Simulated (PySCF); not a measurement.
| atom | x (Å) | y (Å) | z (Å) |
| --- | --- | --- | --- |
| C | -3.0227 | -0.8580 | 0.1462 |
| O | -1.7348 | -0.2760 | -0.0303 |
| C | -1.6919 | 0.9307 | -0.5945 |
| O | -2.6769 | 1.5304 | -0.9504 |
| Si | 0.0797 | 1.6109 | -0.8327 |
| O | 0.9997 | 0.5669 | 0.0560 |
| C | 2.3347 | 0.6174 | 0.0767 |
| C | 2.9345 | -0.4151 | 0.9851 |
| O | 2.9485 | 1.4225 | -0.5654 |
| H | -3.5173 | -0.9732 | -0.8202 |
| H | -2.8626 | -1.8260 | 0.6135 |
| H | -3.6396 | -0.2192 | 0.7812 |
| H | 0.4372 | 1.5533 | -2.2452 |
| H | 0.1763 | 2.9593 | -0.2863 |
| H | 2.9260 | -0.0255 | 2.0020 |
| H | 3.9618 | -0.6129 | 0.6939 |
| H | 2.3404 | -1.3240 | 0.9605 |

Geometry: GFN2-xTB.

The calculation used PBE0/pcSseg-1, SCF density, gas phase, non-relativistic in PySCF 2.14.0.

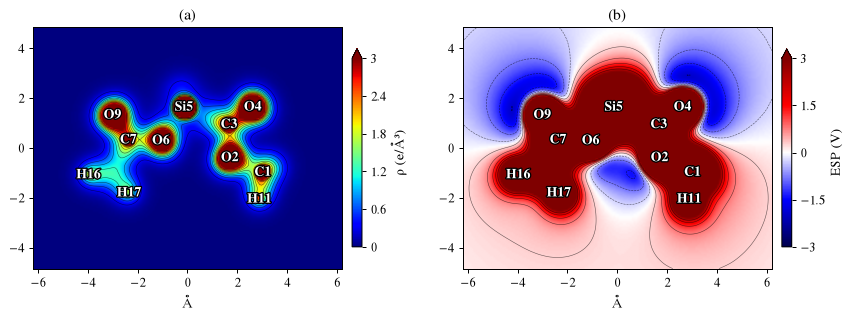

C4H8O4Si (SMILES COC(=O)[SiH2]OC(C)=O). (a) total electron density; (b) electrostatic potential on the plane of atoms O2, C1 and H11.

What does the map show?

Answer. The section cuts through C, O, Si and H sites. C–O (1.20 Å): ρ is about 3.4 e/Å³ halfway. Si–O (1.65 Å): ρ at the midpoint is about 1.1 e/Å³. C–Si (1.91 Å): ρ at the midpoint is about 0.95 e/Å³. C–H (1.09 Å): ρ at the midpoint is about 2.1 e/Å³. C–O (1.33 Å): the density is about 2.5 e/Å³ at the midpoint. Outside the dense part of the molecule the potential is most negative (−1.9 V) near O9.

The PBE0/pcSseg-1 NMR shielding run behind this (17 atoms in its input) took 2.2 min of wall time on one thread (processor not recorded).
